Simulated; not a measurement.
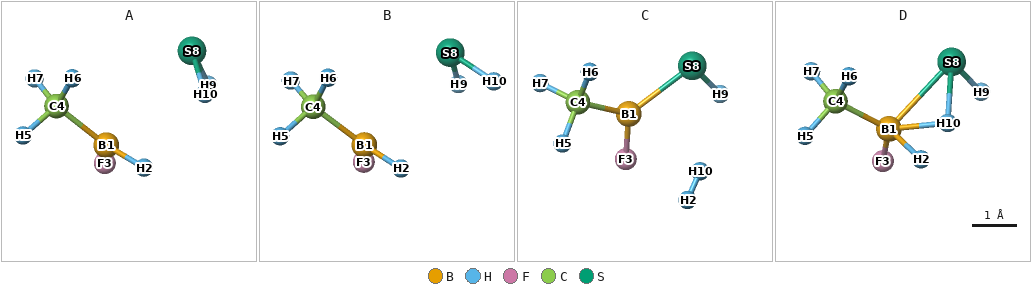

4 geometries from a converged minimum-energy path of CH₆BFS, made up at the start of CH4BF and H₂S, shuffled. Style: ball-and-stick. Shown at a tilt.

Computed with an electronic-structure code, RKS PBE-D4/6-31G*. Settings: 9 movable images; climbing image; force threshold 0.03 eV/Å; iteration limit 60; starting path through a guess of the saddle point.

> One of them is the converged climbing image. Which?

D. In order along the path, whose images run from 0 to 10: B (image 0, 0.0 kcal/mol), A (image 2, +1.1 kcal/mol), D (image 5, +16.5 kcal/mol), C (image 9, −15.2 kcal/mol). Breaking: B1–H2 (1.21 → 1.33 at the top → 3.63 Å), S8–H10 (1.36 → 1.65 at the top → 3.29 Å). Forming: B1–S8 (2.94 → 2.12 at the top → 1.83 Å), H2–H10 (2.97 → 1.08 at the top → 0.75 Å).

Limits of the set-up: the start holds two separate molecules, 2.8 Å apart at their closest, whose relative position is a soft coordinate.

Wall-clock times: PBE-D4/6-31G* vibrational analysis, 75 s; PBE-D4/6-31G* path search (10 atoms), 6.1 min. They ran on one thread of Intel Xeon Platinum 8124M (Skylake/Cascade Lake). Each time covers all that its run computed. The hosts were shared, and the program was a development build.
